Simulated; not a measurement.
**Run report: Ge, single-point calculation**

System: Ge (2 atoms in the cell).
Method: Hartree-Fock, scalar-relativistic, plane waves, PAW, no spin polarisation.

The structure was built on a prototype by a generator; it need not be a known phase.

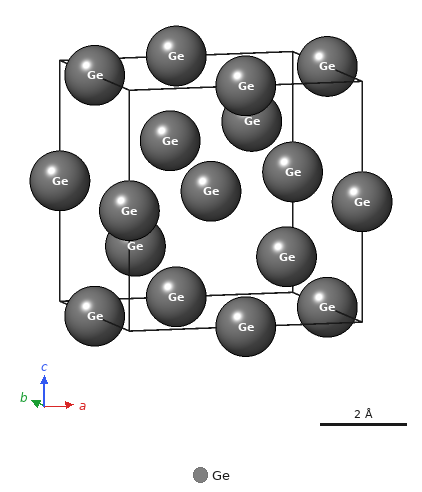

*The structure (spheres-only view of the cell 4 times as large as that of the calculation, set on its symmetry axes, seen slightly off an axis).*

Input
```yaml
crystal:
  lattice:
    - [0.0, 2.8378823294, 2.8378823294]
    - [2.8378823294, 0.0, 2.8378823294]
    - [2.8378823294, 2.8378823294, 0.0]
  atoms:
    - { symbol: Ge, position: [0.75, 0.75, 0.75] }
    - { symbol: Ge, position: [0.5, 0.5, 0.5] }
basis:
  ecutwfc: 420
kpoints:
  mp_grid: { grid: [6, 6, 6] }
  band_path:
    path:
      - [0.0, 0.0, 0.0]
      - [0.5, 0.0, 0.5]
      - [0.625, 0.25, 0.625]
      - [0.375, 0.375, 0.75]
      - [0.5, 0.5, 0.5]
      - [0.5, 0.25, 0.75]
    npoints: 1
hamiltonian:
  xc: hf
scf:
  occupations: { method: gaussian, width: 0.1 }
  n_extra_bands: 4
output:
  eigenvalues: true
```

Launch command:
```bash
dft run input.yaml --threads 2 --pin off --max-ram 5120MiB --backend cpu --events-out ev --progress --plain --runs-dir out
```

Output
```
scf.n_extra_bands = 4 over 14 filled bands (N_el = 28.0): the run solves 18 bands
Engine: dft, x86_64-unknown-linux-gnu
Pseudopotentials: kind: paw
Pseudopotential: Ge, paw, valence charge 14, recommended cutoff 420 eV (normal), Ge.paw
Functional definition: HF
  exchange = exact_x
  correlation = 0
Crystal: 2 atoms, lattice volume = 45.710 Å³
Basis set: ecut = 420 eV, 893 PW (Γ)
Bands: 18, of which v1, the nominal top of the filled ones, is band 14 counted from 1 (13 counted from 0)
Symmetry: 48 space group operations
Space group: Fd-3m (ITA 227), of the structure as read, at distance tolerance 3.6e-5 Å
k-points: 16 of 216
Non-local potential: Ge, projectors of the file, l = 0: 2, l = 1: 2, l = 2: 3, l = 3: 1
PAW form: soft (Blöchl's): semilocal exchange-correlation on the pseudo side does not see the compensation charge
PAW frozen core: Ge, regenerated for the run's functional, and the local potential with it (the file was generated under x = pbe(κ = 0.804, μ = 0.2195149727645171), c = pbe(β = 0.06672455060314922))
PAW one-centre angular grid: Ge, 590 points (default); XC on 64 Gauss nodes
Initial density: superposition of atomic densities (neutral atoms: chi_scale 0, normalization atom), corrected by the library's trained network
Initial wavefunctions: pseudopotential atomic-orbital guess
Functional: x = pbe(κ = 0.804, μ = 0.2195149727645171), c = none, warm-up for x = 0 pbe(κ = 0.804, μ = 0.2195149727645171) + 1 exact, c = none
SCF iter   1: F=—  HF=-8504.898753 eV  |F-HF|=—  |Δ(HF+E_count)|=         —  Δρ=7.19e-3  dr2=7.93e-3  ethr=1.77e-3  ⟨swp⟩=5.5  Hψ=1161  notcnv=0
preconditioner: auto → none  [insulator: Δε(μ)=0.189 eV  Ē_g=23.112 eV  σ=0.100 eV  W_gap=0.64  n_scr=14 (ndim 8)  ℏωp=29.1 eV  f_vac=0.077  D(μ)=0.16/eV (n_scr^D=0)]
SCF iter   2: F=—  HF=-8504.887308 eV  |F-HF|=—  |Δ(HF+E_count)|=   1.14e-2  Δρ=1.45e-3  dr2=1.12e-3  ethr=2.83e-5  ⟨swp⟩=3.0  Hψ=760  notcnv=0
SCF iter   3: F=—  HF=-8504.886935 eV  |F-HF|=—  |Δ(HF+E_count)|=   3.74e-4  Δρ=7.83e-4  dr2=1.56e-4  ethr=3.99e-6  ⟨swp⟩=3.0  Hψ=604  notcnv=0
iter 4 solved again at ethr=4.07e-8 eV; its pass at ethr=5.56e-7 eV (dr2=1.14e-5 eV) is discarded
SCF iter   4: F=—  HF=-8504.886934 eV  |F-HF|=—  |Δ(HF+E_count)|=   7.17e-7  Δρ=2.66e-4  dr2=1.13e-5  ethr=4.07e-8  ⟨swp⟩=2.4  Hψ=1224  notcnv=0
SCF iter   5: F=—  HF=-8504.886938 eV  |F-HF|=—  |Δ(HF+E_count)|=   4.54e-6  Δρ=3.47e-5  dr2=6.59e-7  ethr=4.05e-8  ⟨swp⟩=3.0  Hψ=580  notcnv=0
SCF iter   6: F=—  HF=-8504.886938 eV  |F-HF|=—  |Δ(HF+E_count)|=   1.82e-7  Δρ=8.45e-6  dr2=2.05e-8  ethr=2.36e-9  ⟨swp⟩=3.1  Hψ=716  notcnv=0
SCF iter   7: F=-8504.886938 eV  HF=-8504.886938 eV  |F-HF|=1.82e-12  |Δ(HF+E_count)|=   2.62e-9  Δρ=2.64e-7  dr2=1.83e-11  ethr=7.31e-11  ⟨swp⟩=3.0  Hψ=602  notcnv=0
SCF 1 converged in 7 iterations: F = -8504.886938 eV  dr2 = 1.83e-11
  greatest PAW one-centre occupation: 0.998 electrons in one spin orbital (limit 2), on the Ge atom at site 1 (counted from 0), in its partial waves of l = 2
Initial density: handed on by an earlier stage of this run
Initial wavefunctions: those handed on with the density
Functional: x = 0 pbe(κ = 0.804, μ = 0.2195149727645171) + 1 exact, c = none
Frozen-core exchange: fock
iter 1 solved again at ethr=3.28e-4 eV; its pass at ethr=1.00e-1 eV (dr2=9.18e-2 eV) is discarded
SCF iter   1: F=—  HF=-8512.450817 eV  |F-HF|=—  |Δ(HF+E_count)|=         —  Δρ=3.33e-2  dr2=2.68e-1  ethr=3.28e-4  ⟨swp⟩=4.1  Hψ=1671  notcnv=0
eigensolver tolerance schedule calibrated: the retry pair's looser diagonalisation under-reported the residual by θ = 0.38 (0.15/decade); ethr = c·dr2/N_el runs at the constant in force after the calibration composes with the one it found (an armed cap, an earlier calibration), c = 4.3e-2
preconditioner: auto → none  [insulator: Δε(μ)=2.476 eV  Ē_g=15.650 eV  σ=0.100 eV  W_gap=1.00  n_scr=14 (ndim 8)  ℏωp=13.6 eV  f_vac=0.089  D(μ)=0.00/eV (n_scr^D=0)]
SCF iter   2: F=—  HF=-8512.282124 eV  |F-HF|=—  |Δ(HF+E_count)|=   1.69e-1  Δρ=1.08e-2  dr2=1.25e-1  ethr=2.29e-4  ⟨swp⟩=3.0  Hψ=784  notcnv=0
SCF iter   3: F=—  HF=-8512.277598 eV  |F-HF|=—  |Δ(HF+E_count)|=   4.53e-3  Δρ=3.59e-3  dr2=1.48e-3  ethr=2.16e-5  ⟨swp⟩=3.0  Hψ=683  notcnv=0
SCF iter   4: F=—  HF=-8512.277281 eV  |F-HF|=—  |Δ(HF+E_count)|=   3.17e-4  Δρ=8.20e-5  dr2=2.54e-6  ethr=2.29e-6  ⟨swp⟩=3.2  Hψ=579  notcnv=0
SCF iter   5: F=-8512.277280 eV  HF=-8512.277280 eV  |F-HF|=4.89e-8  |Δ(HF+E_count)|=   1.11e-6  Δρ=1.66e-5  dr2=4.20e-8  ethr=3.94e-9  ⟨swp⟩=4.0  Hψ=1050  notcnv=0
SCF 2 converged in 5 iterations: F = -8512.277280 eV  dr2 = 4.20e-8
hybrid outer 1: dexx = +3.217e-1 eV, tail = 1.03e0 eV
Frozen-core exchange: fock
SCF iter   1: F=—  HF=-8512.713002 eV  |F-HF|=—  |Δ(HF+E_count)|=         —  Δρ=7.87e-3  dr2=2.70e-2  ethr=1.83e-2  ⟨swp⟩=2.2  Hψ=579  notcnv=0
preconditioner: auto → none  [insulator: Δε(μ)=5.358 eV  Ē_g=17.415 eV  σ=0.100 eV  W_gap=1.00  n_scr=14 (ndim 8)  ℏωp=15.0 eV  f_vac=0.079  D(μ)=0.00/eV (n_scr^D=0)]
iter 2 solved again at ethr=1.82e-6 eV; its pass at ethr=2.84e-5 eV (dr2=5.10e-4 eV) is discarded
SCF iter   2: F=—  HF=-8512.709897 eV  |F-HF|=—  |Δ(HF+E_count)|=   3.11e-3  Δρ=1.83e-3  dr2=2.16e-2  ethr=1.82e-6  ⟨swp⟩=2.0  Hψ=1507  notcnv=0
SCF iter   3: F=—  HF=-8512.709637 eV  |F-HF|=—  |Δ(HF+E_count)|=   2.60e-4  Δρ=7.46e-4  dr2=9.14e-5  ethr=1.82e-6  ⟨swp⟩=2.0  Hψ=512  notcnv=0
SCF iter   4: F=-8512.709573 eV  HF=-8512.709573 eV  |F-HF|=3.41e-9  |Δ(HF+E_count)|=   6.34e-5  Δρ=2.52e-5  dr2=5.04e-8  ethr=3.27e-7  ⟨swp⟩=3.0  Hψ=581  notcnv=0
SCF 3 converged in 4 iterations: F = -8512.709573 eV  dr2 = 5.04e-8
hybrid outer 2: dexx = +4.301e-2 eV, tail = 9.48e-2 eV, Δε = 8.88e-1 eV (about 6.84e-1 eV left of the loop's levels)
Frozen-core exchange: fock
SCF iter   1: F=—  HF=-8512.771077 eV  |F-HF|=—  |Δ(HF+E_count)|=         —  Δρ=2.97e-3  dr2=5.39e-3  ethr=1.69e-3  ⟨swp⟩=3.0  Hψ=605  notcnv=0
preconditioner: auto → none  [insulator: Δε(μ)=5.686 eV  Ē_g=17.476 eV  σ=0.100 eV  W_gap=1.00  n_scr=14 (ndim 8)  ℏωp=15.0 eV  f_vac=0.080  D(μ)=0.00/eV (n_scr^D=0)]
iter 2 solved again at ethr=9.21e-8 eV; its pass at ethr=4.63e-6 eV (dr2=2.58e-5 eV) is discarded
SCF iter   2: F=—  HF=-8512.770244 eV  |F-HF|=—  |Δ(HF+E_count)|=   8.33e-4  Δρ=2.97e-4  dr2=4.04e-3  ethr=9.21e-8  ⟨swp⟩=2.1  Hψ=1342  notcnv=0
SCF iter   3: F=-8512.781297 eV  HF=-8512.781612 eV  |F-HF|=3.15e-4  |Δ(HF+E_count)|=   1.14e-2  Δρ=1.22e-3  dr2=1.19e-3  ethr=9.21e-8  ⟨swp⟩=5.0  Hψ=1102  notcnv=0
SCF 4 stopped early in 3 iterations: F = -8512.781297 eV  dr2 = 1.19e-3
hybrid outer 3: dexx = +1.663e-2 eV, tail = 2.93e-2 eV, Δε = 2.30e-1 eV (about 6.37e-2 eV left of the loop's levels)
Frozen-core exchange: fock
SCF iter   1: F=—  HF=-8512.783058 eV  |F-HF|=—  |Δ(HF+E_count)|=         —  Δρ=4.17e-4  dr2=2.23e-4  ethr=5.05e-5  ⟨swp⟩=3.6  Hψ=619  notcnv=0
preconditioner: auto → none  [insulator: Δε(μ)=5.891 eV  Ē_g=17.515 eV  σ=0.100 eV  W_gap=1.00  n_scr=14 (ndim 8)  ℏωp=15.0 eV  f_vac=0.083  D(μ)=0.00/eV (n_scr^D=0)]
SCF iter   2: F=—  HF=-8512.783045 eV  |F-HF|=—  |Δ(HF+E_count)|=   1.36e-5  Δρ=1.61e-4  dr2=1.76e-4  ethr=1.76e-7  ⟨swp⟩=3.9  Hψ=767  notcnv=0
SCF iter   3: F=—  HF=-8512.783729 eV  |F-HF|=—  |Δ(HF+E_count)|=   6.85e-4  Δρ=1.72e-4  dr2=4.53e-5  ethr=1.80e-8  ⟨swp⟩=4.9  Hψ=934  notcnv=0
iter 4 solved again at ethr=5.91e-10 eV; its pass at ethr=1.80e-8 eV (dr2=1.66e-7 eV) is discarded
SCF iter   4: F=—  HF=-8512.783722 eV  |F-HF|=—  |Δ(HF+E_count)|=   7.16e-6  Δρ=2.69e-5  dr2=3.13e-5  ethr=5.91e-10  ⟨swp⟩=2.6  Hψ=1166  notcnv=0
SCF iter   5: F=—  HF=-8512.783811 eV  |F-HF|=—  |Δ(HF+E_count)|=   8.89e-5  Δρ=1.03e-4  dr2=1.13e-5  ethr=5.91e-10  ⟨swp⟩=5.0  Hψ=1114  notcnv=0
SCF iter   6: F=—  HF=-8512.783809 eV  |F-HF|=—  |Δ(HF+E_count)|=   2.12e-6  Δρ=1.53e-5  dr2=7.37e-6  ethr=5.91e-10  ⟨swp⟩=3.1  Hψ=737  notcnv=0
Mixer restart at iter 6: flushing history
SCF iter   7: F=-8512.783829 eV  HF=-8512.783830 eV  |F-HF|=7.46e-7  |Δ(HF+E_count)|=   2.07e-5  Δρ=5.38e-5  dr2=2.84e-6  ethr=1.49e-10  ⟨swp⟩=5.1  Hψ=1121  notcnv=0  defer=1
SCF 5 stopped early in 7 iterations: F = -8512.783829 eV  dr2 = 2.84e-6
hybrid outer 4: dexx = +8.071e-4 eV, tail = 3.84e-5 eV, Δε = 5.14e-2 eV (about 1.21e-2 eV left of the loop's levels)
Frozen-core exchange: fock
SCF iter   1: F=—  HF=-8512.783827 eV  |F-HF|=—  |Δ(HF+E_count)|=         —  Δρ=3.50e-5  dr2=5.91e-7  ethr=4.74e-7  ⟨swp⟩=3.6  Hψ=610  notcnv=0
preconditioner: auto → none  [insulator: Δε(μ)=5.940 eV  Ē_g=17.523 eV  σ=0.100 eV  W_gap=1.00  n_scr=14 (ndim 8)  ℏωp=15.0 eV  f_vac=0.088  D(μ)=0.00/eV (n_scr^D=0)]
SCF iter   2: F=—  HF=-8512.783828 eV  |F-HF|=—  |Δ(HF+E_count)|=   8.75e-7  Δρ=2.70e-5  dr2=3.01e-7  ethr=1.27e-9  ⟨swp⟩=4.1  Hψ=796  notcnv=0
iter 3 solved again at ethr=1.91e-11 eV; its pass at ethr=8.27e-10 eV (dr2=5.35e-9 eV) is discarded
SCF iter   3: F=-8512.783828 eV  HF=-8512.783828 eV  |F-HF|=9.78e-9  |Δ(HF+E_count)|=   9.39e-9  Δρ=3.23e-6  dr2=2.08e-8  ethr=1.91e-11  ⟨swp⟩=3.2  Hψ=1366  notcnv=0
SCF 6 converged in 3 iterations: F = -8512.783828 eV  dr2 = 2.08e-8
```

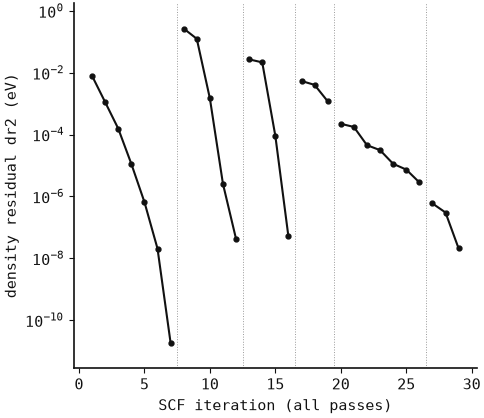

*Convergence of the self-consistent field: density residual dr2 against the SCF iteration. The run starts with a semilocal functional; after that each stretch between dotted lines is one SCF of the hybrid functional between two exact rebuilds of the exchange operator by the outer loop. Early passes are stopped at a loose threshold.*

The 6 passes take 3 to 7 iterations each, 29 in all.

```
hybrid outer 5: dexx = +1.946e-6 eV, tail = 2.01e-7 eV, Δε = 2.91e-3 eV (about 7.05e-4 eV left of the loop's levels)
NSCF: frozen V_eff on 6 k-points
hybrid SCF converged: 5 outer / 22 inner (+7 warm-up), last move |dexx| = 1.95e-6 eV, tail = 2.01e-7 eV
Stability not checked: this state was not tested for a lower state beside it, because the functional holds exact exchange (a hybrid, or Hartree-Fock), whose exchange loop this test does not read (fock_operator; see scf.lower_state_search)
Free energy (F): -8512.783828 eV
Frozen-core exchange: fock
Harris-Foulkes:  -8512.783828 eV  (|F-HF|=9.78e-9)
Internal energy: -8512.783828 eV  (E = F + TS)
E sigma→0 (E₀):  -8512.783828 eV
Fermi energy:    9.927070 eV
--- Per-component energies (eV) ---
  E_band       = -610.151041
  E_kinetic    = 217.755599
  E_local      = -4956.660757  (includes V_loc(G=0)·N_el)
  E_nonlocal   = 831.594962
  E_hartree    = 2195.305168
  E_xc         = 0.000000
  E_vxc        = 0.000000  (∫ρ·V_xc dr)
  E_exx        = -486.084002  (= α·E_x^exact, valence–valence)
  E_paw        = -3633.186676  (= ΣΔE_a)
  E_vpaw       = -121.289478  (= ΣTr[D̂ρ^β])
  E_aug_tail   = 0.000783  (compensation charges beyond the density's cutoff)
  E_ewald      = -2678.638986
  E_core_change = -2.869920  (= ΣΔE_core)
  E_smearing   = -0.000000  (= −TS)
  E_closure    = 0.000000  (closes the sum)
  Σ components = -8512.783828   (vs F -8512.783828, Δ=0.00e0)
--- Band table (eV; the first three rows and the last of 16) ---
  k-point 0: bands = ["-30.3827", "-30.3827", "-30.3827", "-30.3368", "-30.3368", "-30.1451", "-30.1451", "-30.1451", "-30.1087", "-30.1087", "-10.8443", "6.9567", "6.9567", "6.9567", "13.6171", "15.3425", "15.3425", "15.3425"]
  k-point 1: bands = ["-30.3946", "-30.3946", "-30.3793", "-30.3200", "-30.3200", "-30.1526", "-30.1526", "-30.1484", "-30.1044", "-30.1044", "-10.3669", "3.3210", "6.3470", "6.3470", "13.9658", "16.1990", "16.1990", "17.5331"]
  k-point 2: bands = ["-30.4061", "-30.4061", "-30.3723", "-30.3006", "-30.3006", "-30.1586", "-30.1586", "-30.1550", "-30.1020", "-30.1020", "-9.0312", "-1.1380", "5.4468", "5.4468", "13.1878", "16.8376", "16.8376", "20.8877"]
  k-point 15: bands = ["-30.4302", "-30.4302", "-30.3006", "-30.3006", "-30.2258", "-30.2258", "-30.1920", "-30.1920", "-30.0774", "-30.0774", "-5.1016", "-5.1016", "2.0141", "2.0141", "15.4952", "15.4952", "20.5275", "20.5275"]
```

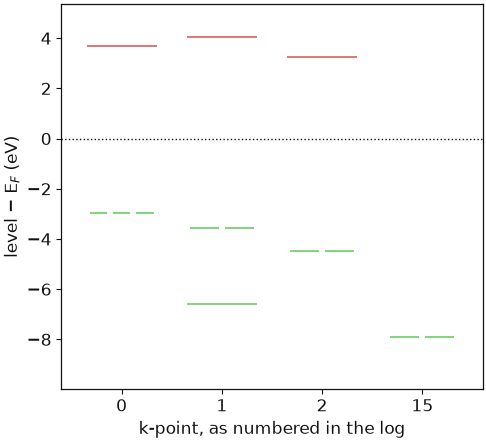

*Kohn–Sham levels near the Fermi level (dotted) at the few k-points that the log prints; levels within 0.02 eV of each other stand side by side.*

Among these points the highest filled and lowest empty levels are 6.23 eV apart; the gap on the full mesh, 5.94 eV, has an edge at a point that isn't printed.

Results in brief

| quantity | value |
| --- | --- |
| outcome | converged |
| space group (tolerance 0.01 Å) | Fd-3m (227) |
| electrons treated | 28 |
| free energy | −8512.7838 eV |
| Fermi energy | 9.927 eV |
| gap on the k-point mesh | 5.94 eV |
| gap on the band path | 5.94 eV |
| hardware | 2 threads of Intel Xeon (Sapphire Rapids), 64 GiB of memory available, shared host |
| wall time | 42 s (CPU time 79 s) |
| peak memory | 1.2 GiB |
